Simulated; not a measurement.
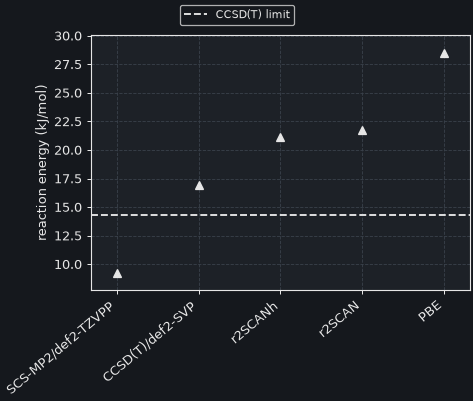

Electronic reaction energy of AlSi₂H₅S ([SiH3][SiH]1[AlH][S]1) + CH₃I (CI) → CH₅ISi ([SiH3]CI) + AlSiH₃S ([AlH]1[SiH2][S]1) (SMILES in brackets) at several levels (functionals in def2-TZVPP unless a basis is named), isolated molecules at PBE0-D4 triple-zeta geometries, minima by their frequencies, no zero-point or thermal terms. The line is frozen-core CCSD(T) at the basis limit (MP2 extrapolated from triple and quadruple zeta, plus CCSD(T) less MP2 in a smaller set). The distance of SCS-MP2/def2-TZVPP and CCSD(T)/def2-SVP to the limit includes basis error. Core potentials past Kr.

Q: What range do the values span, the line included?

A: From 9.2 kJ/mol (SCS-MP2/def2-TZVPP) to 28.5 kJ/mol (PBE).

Q: Which level comes closest to the line (CCSD(T) limit), and which misses most?

A: Closest CCSD(T)/def2-SVP (17.0 kJ/mol), against 14.3 kJ/mol; farthest PBE (28.5 kJ/mol).

Caveats: outer-core shells are correlated without core-valence functions, which makes the correlated values less sure; spin-orbit coupling is left out, and with I it can shift these values.
